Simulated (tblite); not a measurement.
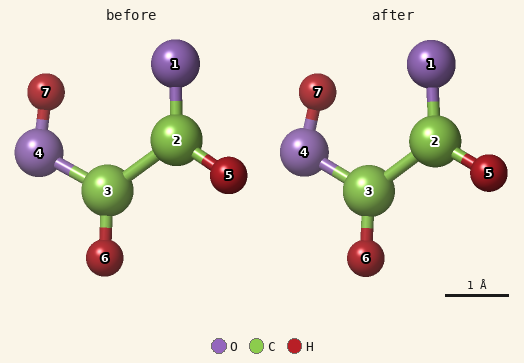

The structure of C₂H₃O₂ (multiplicity 2) before (left) and after (right) a relaxation, at one scale.

The picture is a ball-and-stick view, seen at a tilt.

Computed with GFN2-xTB geometry optimisation, gas phase (tblite). 

Question: Describe what moved and what it gained.

Answer: H7 moves most after the best rigid fit: 0.17 Å. By element the largest moves are H 0.17 Å, O 0.11 Å, C 0.06 Å. Some distances before and after: C3–O4 1.383 → 1.323 Å, C2–C3 1.454 → 1.414 Å, O1–C2 1.222 → 1.238 Å, C2–H5 1.108 → 1.096 Å. Among the angles between lasting bonds that change: C3–O4–H7 109.9° → 105.6°, C3–C2–H5 115.2° → 118.0°, C2–C3–O4 120.0° → 117.5°. After 20 geometry steps the energy has fallen by 12.2 kJ/mol. The run took 0.04 s on 1 thread of Arm Neoverse V2, on a shared host.
